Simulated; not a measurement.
Cl3FGe···H2O

```xyz
8

Ge    0.4915   -0.1969   -0.3890
O    -0.6522   -0.2361    2.3495
H    -1.2476   -1.0146    2.3080
Cl    1.6765   -0.3257   -2.2036
Cl   -0.0652    1.8636   -0.1091
Cl   -1.1756   -1.5685   -0.6133
F     1.5493   -0.7689    0.8391
H     0.2369   -0.6475    2.5017
```

Not at a stationary point (largest force 1.2 eV/Å).

The calculation used RKS BLYP-D4/def2-SVP.

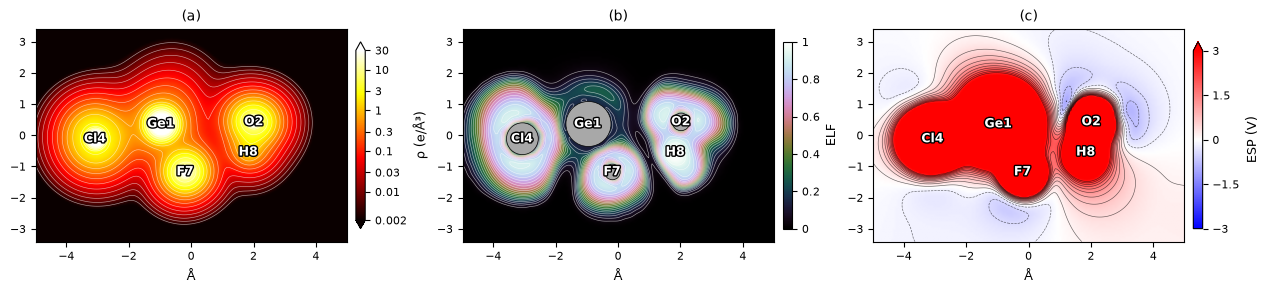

Figure 1. (a) electron density; (b) ELF; (c) electrostatic potential on the plane of atoms Cl4, Ge1 and F7. Grey discs cover the atomic cores in the ELF map.

Interpret the plot.

- The plane passes through Ge, O, Cl, F and H nuclei.
- Ge1···O2 (2.97 Å): the density falls to about 0.09 e/Å³ on the way; the ELF dips to about 0.05 between them.
- Ge–F (1.72 Å): ρ is about 0.95 e/Å³ halfway; the ELF peaks at about 0.80 in the valence shell of F, 0.5 Å from its nucleus, and is about 0.20 at the midpoint.
- Ge–Cl (2.17 Å): the density is about 0.71 e/Å³ at the midpoint; the ELF peaks at about 0.80 in the valence shell of Cl, 0.8 Å from its nucleus, and is about 0.65 at the midpoint.
- O–H (0.99 Å): ρ at the midpoint is about 3.5 e/Å³; the ELF climbs to about 1 towards the hydrogen, as it does in any bond to H; a covalent bond by its length.
- The ELF also peaks beside F7, Cl4 and O2, away from the bonds: lone-pair regions.
- Outside the dense part of the complex the potential is most negative (−0.9 V) near O2.

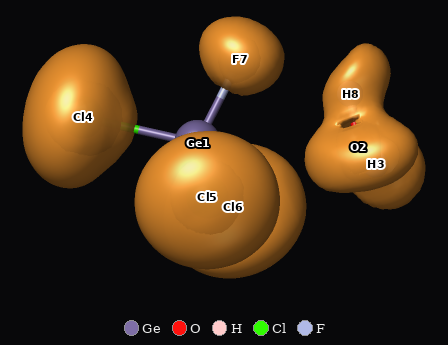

Figure 2. Isosurface of the electron localisation function at 0.75 (orange), seen from one side. Only the valence region is drawn (cores and ρ < 0.01 e/Å³ removed).

Describe the localisation domains.

The surface consists of three regions wrapped around Cl (the valence shell of each), one region wrapped around F (its valence shell) and one joined region spread over several atoms (H, O), in which their bonds and any lone pairs are merged.

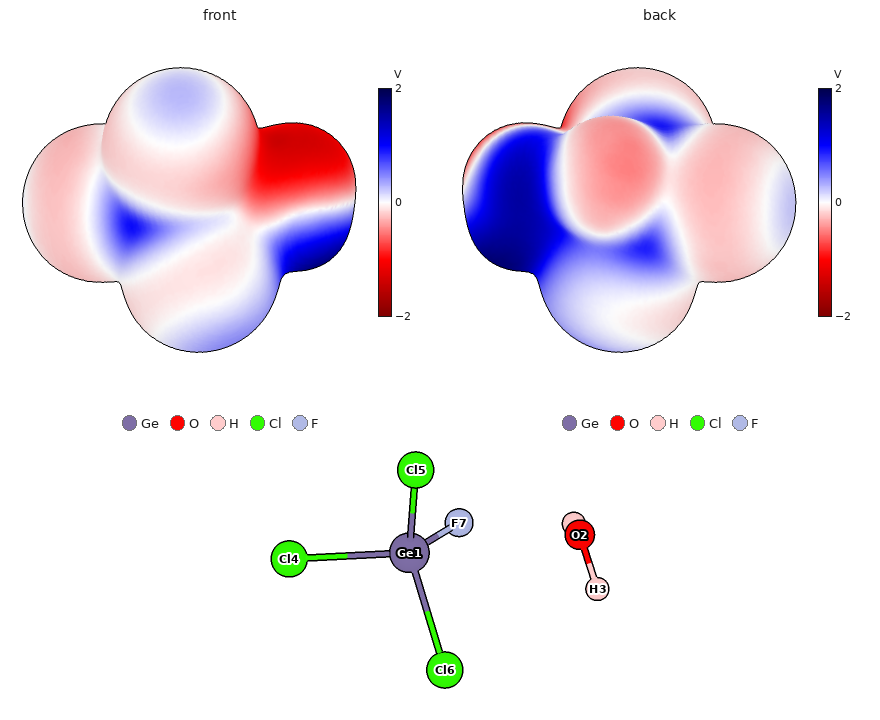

Figure 3. The molecular electrostatic potential painted on the density surface at 0.001 e/bohr³, seen from the front and from behind; red is negative and blue positive. The bare structure is drawn below in the same view.

Where is the surface potential most negative and most positive?

The most negative region (about −1.3 V, or −30 kcal/mol for a unit charge) lies over O2, the most positive (about +1.7 V, or +39 kcal/mol for a unit charge) over H3. Cl4 shows a σ-hole: about +0.2 V at the tip opposite its bond, against about −0.2 V on its flanks. Cl5 shows a σ-hole: about +0.3 V at the tip opposite its bond, against about −0.4 V, or −9 kcal/mol for a unit charge on its flanks. O2 is a likely acceptor of a hydrogen bond.

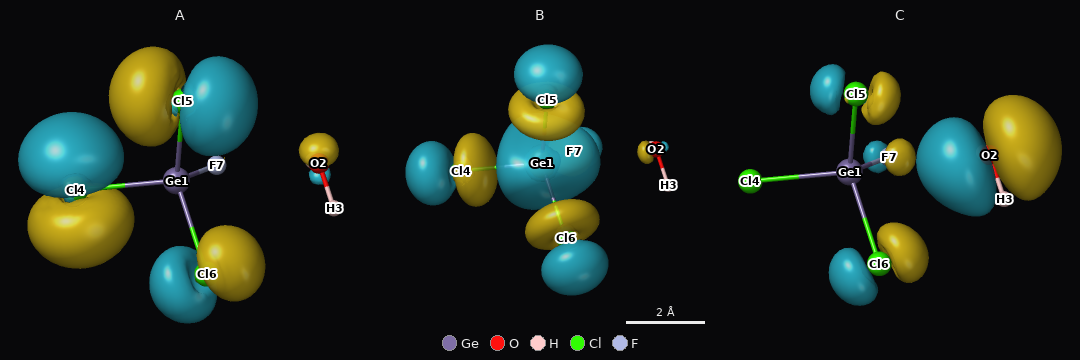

Figure 4. Three frontier orbitals at ±0.1 Å⁻³ᐟ² (yellow and cyan are the two phases), in no order.

Order the three orbitals by energy and name them.

A is the HOMO−1 (−7.54 eV). It lies mainly on Cl4 (about 45 %), Cl5 (about 35 %) and Cl6 (about 10 %); largely a combination of lone pairs on Cl4, Cl5 and Cl6. C is the HOMO (−6.85 eV). It lies mainly on O2 (about 80 %) and Cl6 (about 5 %); largely a lone pair of O2. B is the LUMO (−3.13 eV). By Hirshfeld shares it lies mainly on Ge1 (about 30 %), Cl6 (about 20 %), Cl5 (about 20 %), Cl4 (about 15 %) and F7 (about 10 %).

What is the HOMO–LUMO gap?

3.72 eV between the orbital energies.

The BLYP-D4/def2-SVP relaxation behind this (8 atoms in its input) took 11 s of wall time on 4 threads of AMD EPYC 9R45 (Zen 5), with a peak memory of 0.22 GiB. Launch command: `dft run input.yaml --threads 4 --pin off --max-ram 5120MiB --backend cpu --events-out ev --progress --plain --runs-dir out`. The host was shared with other jobs. The program was a development build.
